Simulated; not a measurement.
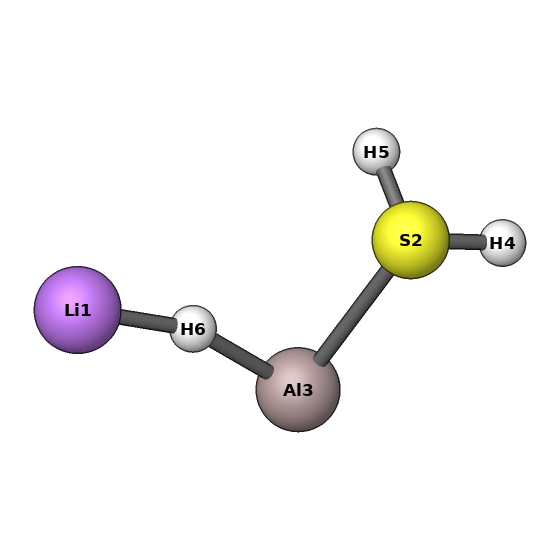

The questions are on Mulliken charges. The species has charge +1 and is a spin singlet. The computed structure is the end point of a PBE0-D4/def2-TZVP optimisation. No frequency run is at hand to confirm it as a minimum. Level of theory: RKS PBE0-D4/def2-TZVP.

Q: Which atom carries the highest charge (most positive or least negative)?

A: Li1 (0.86 e).

Q: And the lowest?

A: H6 (−0.57 e).

Give the Mulliken charges atom by atom.

| atom | value (e) |
| --- | --- |
| Li1 | 0.86 |
| S2 | −0.21 |
| Al3 | 0.47 |
| H4 | 0.23 |
| H5 | 0.22 |
| H6 | −0.57 |

Mulliken values depend strongly on the basis set and can even reverse the polarity of a bond.

The PBE0-D4/def2-TZVP run behind this (6 atoms in its input) took 15 s on 2 threads of Arm Neoverse V2. The host was shared, and the program was a development build.
